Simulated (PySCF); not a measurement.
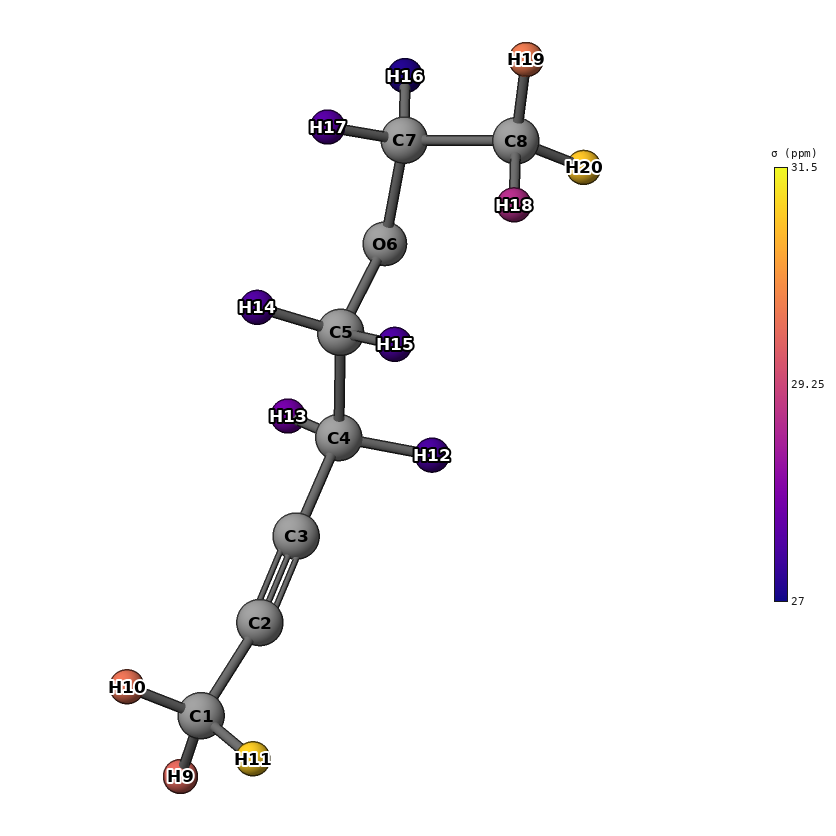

Atoms are coloured by their isotropic NMR shieldings (H only, the others grey). Geometry: a frame of a GFN2-xTB molecular-dynamics simulation, not a minimum. Properties computed with GIAO PBE0/pcSseg-1 NMR shielding, non-relativistic, gas phase (PySCF 2.14.0).

Question: Which H atom is the most shielded (lowest chemical shift)?

Answer: H11 (31.04 ppm).

Question: Which H atom is the least shielded (highest chemical shift)?

Answer: H16 (27.16 ppm).

Question: How wide is the range of H shifts?

Answer: 3.88 ppm.

List the isotropic NMR shieldings of the H atoms.

| atom | σ (ppm) |
| --- | --- |
| H9 | 29.77 |
| H10 | 29.92 |
| H11 | 31.04 |
| H12 | 27.55 |
| H13 | 28.04 |
| H14 | 27.64 |
| H15 | 27.60 |
| H16 | 27.16 |
| H17 | 27.71 |
| H18 | 28.90 |
| H19 | 30.04 |
| H20 | 30.95 |

Timing: the PBE0/pcSseg-1 NMR shielding run behind this (20 atoms in its input) needed 76 s on one thread (processor not recorded).
